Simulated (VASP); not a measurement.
# Electron bands of F-terminated C(111), by element

F-terminated C(111) as a slab 11 Å thick, a = 2.515 Å in the plane. Calculated in VASP with the PBEsol functional (a plane-wave cutoff of 440 eV and 12 × 12 × 1 k-points). The size of the dots shows how much of each state lies on each element, as shares of the weight projected on atoms.

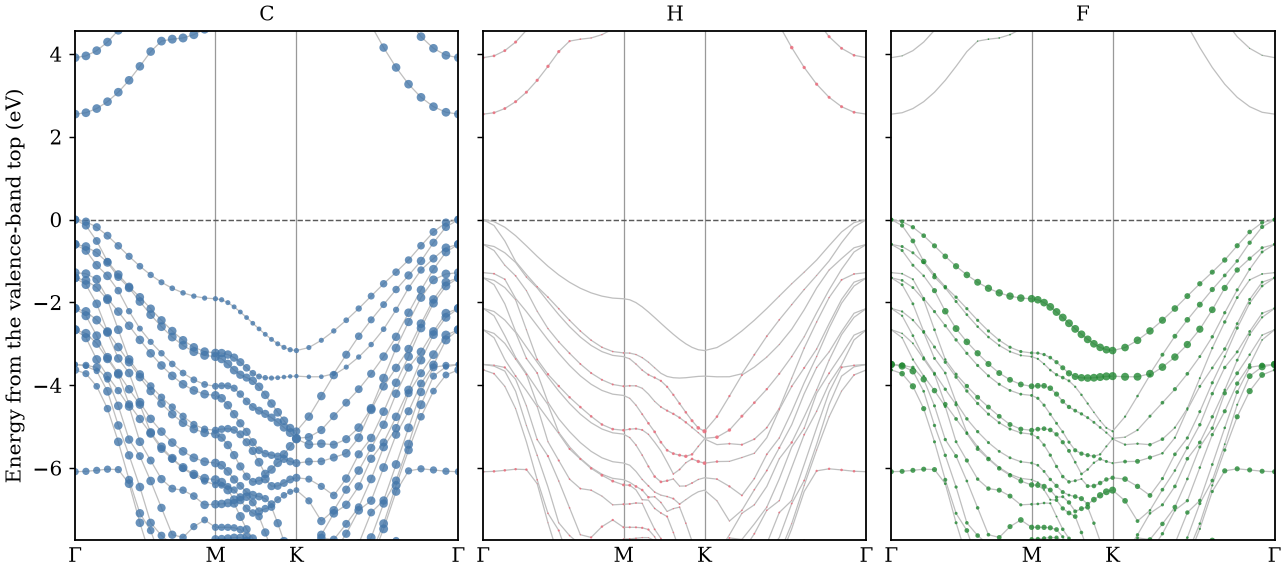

At the valence-band top, at Γ, 81 % of the weight lies on C and 19 % on F. At the conduction-band bottom, at Γ, 90 % of the weight lies on C and 10 % on H. Both band edges lie at Γ on this path. The smallest gap on the path, 2.55 eV, is a vertical one to within 0.01 eV. A slab this thin needn't have the gap of the bulk.

Cost of the run (VASP, SCF and bands, PBEsol, HC10F, 12 atoms, k-mesh 12×12×1, cutoff 440 eV): 24 s of wall time on 4 MPI ranks of AMD EPYC 9R45 (Zen 5), shared host.
